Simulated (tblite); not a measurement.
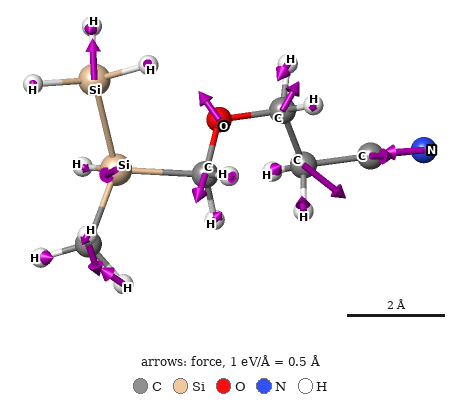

Starting geometry of C$_{5}$H$_{13}$NOSi$_{2}$ with the computed forces as purple arrows. Style: ball-and-stick. Shown at a tilt.

Computed with tblite, GFN2-xTB geometry optimisation, gas phase. 

> Is this structure relaxed? If not, where do the atoms go?

It isn't relaxed: the largest force vector, on a C atom, is 2.34 eV/Å. The final displacements have little in common with the starting forces (cosine between the two patterns 0.12). After 150 geometry steps the energy has fallen by 59.9 kJ/mol. The atom that moves furthest after the best rigid fit is an H atom (1.06 Å). Largest moves by element: H 1.06 Å, N 0.60 Å, Si 0.43 Å, C 0.41 Å, O 0.20 Å. Some distances before and after: Si–Si 2.210 → 2.316 Å, C–H 1.135 → 1.087 Å, C–O 1.376 → 1.421 Å, C–C 1.501 → 1.543 Å. Bond angles that change, for instance: Si–Si–H 108.0° → 116.0°, H–Si–H 113.3° → 105.8°, Si–C–H 107.6° → 113.4°. Among other motions, groups turn about C–Si by about 35°, C–Si by about 25°.

Cost: the GFN2-xTB geometry optimisation behind this (22 atoms in its input) took 2.6 s of wall time on one thread of Arm Neoverse N1, with a peak memory of 0.18 GiB. The host was shared with other jobs, which can slow a run.
